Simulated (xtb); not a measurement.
C$_{4}$H$_{10}$N (charge +1): molecular dynamics (part 1 of 2)

System: C$_{4}$H$_{10}$N, charge +1.
Method: GFN2-xTB (xtb 6.7.1 later snapshot).

The geometry was optimised with GFN2-xTB.

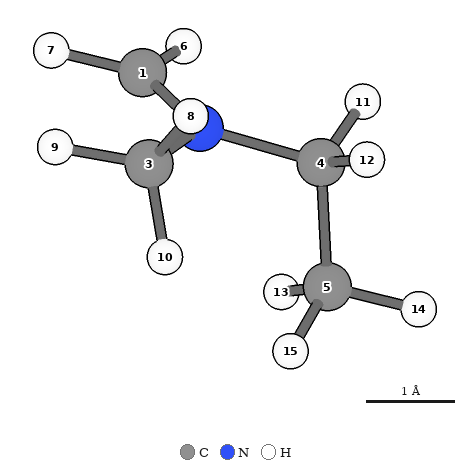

The structure as given in the input (ball-and-stick view, seen at a tilt; atoms are numbered from 1 in the order of the input).

### Input file (coord)
```
$coord
     -0.693756254873      2.374667642727      2.227231210484  c
     -0.887131929206      0.463341948497      0.800639164481  n
     -3.015473771588      0.069107284378     -0.832103104456  c
      1.083228809158     -1.438572909633      0.655867246074  c
      2.922196890076     -0.830496837251     -1.488953008115  c
      0.926476027120      2.609655086324      3.450432033693  h
     -2.138300699059      3.819514443094      2.263249390419  h
     -4.074173935648     -1.586859718632     -0.201388113101  h
     -4.271593623888      1.696955162653     -0.843176899547  h
     -2.369225231488     -0.306041145883     -2.752915223832  h
      2.114282280015     -1.496965446884      2.440883646134  h
      0.209173784735     -3.276067004174      0.321158954880  h
      3.803281695683      1.002745373510     -1.202905164631  h
      4.398129685193     -2.255803869488     -1.518791783623  h
      1.992886273769     -0.845180009239     -3.319266143383  h
$end
```

### File xcontrol
```
$md
   temp=200
   time=0.2
   step=2
   dump=20
   hmass=1
   shake=0
   nvt=false
$end
```

Launched with:
```bash
xtb -c 1 --md --input xcontrol -- coord > out.txt
```

### Log
```
* xtb version 6.7.1
   ID    Z sym.   atoms
    1    6 c      1, 3-5
    2    7 n      2
    3    1 h      6-15

           -------------------------------------------------
          |                Calculation Setup                |
           -------------------------------------------------

          program call               : xtb -c 1 --md --input xcontrol -- coord
          coordinate file            : coord
          omp threads                :                     1

           -------------------------------------------------
          |                 G F N 2 - x T B                 |
           -------------------------------------------------

      * Hamiltonian:
        H0-scaling (s, p, d)           1.850000    2.230000    2.230000
        zeta-weighting                 0.500000
      * Dispersion:
        s8                             2.700000
        a1                             0.520000
        a2                             5.000000
        s9                             5.000000
      * Repulsion:
        kExp                           1.500000    1.000000
        rExp                           1.000000
      * Coulomb:
        alpha                          2.000000
        third order                    shell-resolved
        anisotropic                    true
        a3                             3.000000
        a5                             4.000000
        cn-shift                       1.200000
        cn-exp                         4.000000
        max-rad                        5.000000

          ...................................................
          :                      SETUP                      :
          :.................................................:
          :  # basis functions                  30          :
          :  # atomic orbitals                  30          :
          :  # shells                           20          :
          :  # electrons                        30          :
          :  max. iterations                   250          :
          :  Hamiltonian                  GFN2-xTB          :
          :  restarted?                      false          :
          :  GBSA solvation                  false          :
          :  PC potential                    false          :
          :  electronic temp.          300.0000000     K    :
          :  accuracy                    1.0000000          :
          :  -> integral cutoff          0.2500000E+02      :
          :  -> integral neglect         0.1000000E-07      :
          :  -> SCF convergence          0.1000000E-05 Eh   :
          :  -> wf. convergence          0.1000000E-03 e    :
          :  Broyden damping             0.4000000          :
          :  net charge                          1          :
          :  unpaired electrons                  0          :
          ...................................................

 iter      E             dE          RMSdq      gap      omega  full diag
   1    -16.3126218 -0.163126E+02  0.347E+00    5.34       0.0  T
   2    -16.3885842 -0.759624E-01  0.253E+00    4.32       1.0  T
   3    -16.3967563 -0.817215E-02  0.141E+00    3.66       1.0  T
   4    -16.3953487  0.140766E-02  0.721E-01    3.67       1.0  T
   5    -16.3984196 -0.307088E-02  0.772E-02    3.45       1.0  T
   6    -16.3984213 -0.169624E-05  0.482E-02    3.48       1.0  T
   7    -16.3984252 -0.397205E-05  0.473E-03    3.48       5.5  T
   8    -16.3984254 -0.154358E-06  0.172E-03    3.48      15.0  T
   9    -16.3984254  0.350791E-09  0.784E-04    3.48      32.9  T
  10    -16.3984254 -0.587841E-08  0.196E-04    3.48     131.6  T

   *** convergence criteria satisfied after 10 iterations ***

         #    Occupation            Energy/Eh            Energy/eV
      -------------------------------------------------------------
         1        2.0000           -0.9028409             -24.5676
       ...           ...                  ...                  ...
         9        2.0000           -0.6893686             -18.7587
        10        2.0000           -0.6843395             -18.6218
        11        2.0000           -0.6685920             -18.1933
        12        2.0000           -0.6679283             -18.1753
        13        2.0000           -0.6451016             -17.5541
        14        2.0000           -0.6286122             -17.1054
        15        2.0000           -0.6187988             -16.8384 (HOMO)
        16                         -0.4909353             -13.3590 (LUMO)
        17                         -0.2018985              -5.4939
        18                         -0.1338190              -3.6414
        19                         -0.0767657              -2.0889
        20                         -0.0672004              -1.8286
       ...                                ...                  ...
        30                          0.3191049               8.6833
      -------------------------------------------------------------
                  HL-Gap            0.1278635 Eh            3.4793 eV
             Fermi-level           -0.5548671 Eh          -15.0987 eV

 SCC (total)                   0 d,  0 h,  0 min,  0.004 sec
 SCC setup                      ...        0 min,  0.000 sec (  1.333%)
 Dispersion                     ...        0 min,  0.000 sec (  1.278%)
 classical contributions        ...        0 min,  0.000 sec (  0.196%)
 integral evaluation            ...        0 min,  0.001 sec ( 12.432%)
 iterations                     ...        0 min,  0.002 sec ( 52.633%)
 molecular gradient             ...        0 min,  0.001 sec ( 30.271%)
 printout                       ...        0 min,  0.000 sec (  1.657%)

         :::::::::::::::::::::::::::::::::::::::::::::::::::::
         ::                     SUMMARY                     ::
         :::::::::::::::::::::::::::::::::::::::::::::::::::::
         :: total energy             -16.145516079344 Eh    ::
         :: gradient norm              0.000075596099 Eh/a0 ::
         :: HOMO-LUMO gap              3.479342374289 eV    ::
         ::.................................................::
         :: SCC energy               -16.398409356333 Eh    ::
         :: -> isotropic ES            0.096187720764 Eh    ::
         :: -> anisotropic ES         -0.014170734476 Eh    ::
         :: -> anisotropic XC          0.016780480184 Eh    ::
         :: -> dispersion             -0.006653805209 Eh    ::
         :: repulsion energy           0.252893276988 Eh    ::
         :: add. restraining           0.000000000000 Eh    ::
         :: total charge               1.000000000000 e     ::
         :::::::::::::::::::::::::::::::::::::::::::::::::::::

           -------------------------------------------------
          |                Property Printout                |
           -------------------------------------------------

    * Orbital Energies and Occupations

         #    Occupation            Energy/Eh            Energy/eV
      -------------------------------------------------------------
         1        2.0000           -0.9028409             -24.5676
       ...           ...                  ...                  ...
         3        2.0000           -0.8493662             -23.1124
         4        2.0000           -0.7881008             -21.4453
         5        2.0000           -0.7737310             -21.0543
         6        2.0000           -0.7577445             -20.6193
         7        2.0000           -0.7437681             -20.2390
         8        2.0000           -0.7282415             -19.8165
         9        2.0000           -0.6893686             -18.7587
        10        2.0000           -0.6843395             -18.6218
        11        2.0000           -0.6685920             -18.1933
        12        2.0000           -0.6679283             -18.1753
        13        2.0000           -0.6451016             -17.5541
        14        2.0000           -0.6286122             -17.1054
        15        2.0000           -0.6187988             -16.8384 (HOMO)
        16                         -0.4909353             -13.3590 (LUMO)
        17                         -0.2018985              -5.4939
        18                         -0.1338190              -3.6414
        19                         -0.0767657              -2.0889
        20                         -0.0672004              -1.8286
        21                         -0.0326842              -0.8894
        22                         -0.0202296              -0.5505
        23                          0.0012632               0.0344
        24                          0.0075825               0.2063
        25                          0.0248830               0.6771
        26                          0.0487081               1.3254
       ...                                ...                  ...
        30                          0.3191049               8.6833
      -------------------------------------------------------------
                  HL-Gap            0.1278635 Eh            3.4793 eV
             Fermi-level           -0.5548671 Eh          -15.0987 eV

     #   Z          covCN         q      C6AA      α(0)
     1   6          2.808    -0.002    28.069     8.680
     2   7          2.729     0.160    18.547     6.396
     3   6          3.715    -0.107    22.671     6.803
     4   6          3.763    -0.042    21.376     6.590
     5   6          3.752    -0.126    22.980     6.836
     6   1          0.925     0.144     1.430     1.870
     7   1          0.925     0.144     1.436     1.874
     8   1          0.924     0.129     1.544     1.943
     9   1          0.925     0.114     1.665     2.018
    10   1          0.924     0.130     1.534     1.937
    11   1          0.924     0.103     1.761     2.075
    12   1          0.924     0.109     1.702     2.040
    13   1          0.925     0.073     2.057     2.243
    14   1          0.925     0.098     1.802     2.099
    15   1          0.925     0.074     2.045     2.237

 Mol. C6AA /au·bohr⁶  :       1349.032935
 Mol. C8AA /au·bohr⁸  :      28874.814897
 Mol. α(0) /au        :         55.641376

Wiberg/Mayer (AO) data.
largest (>0.10) Wiberg bond orders for each atom

 ---------------------------------------------------------------------------
     #   Z sym  total        # sym  WBO       # sym  WBO       # sym  WBO
```

Run time: the xtb run behind this (15 atoms in its input) took 0.36 s of wall time on one thread of Arm Neoverse V2. The host was shared with other jobs, which can slow a run.
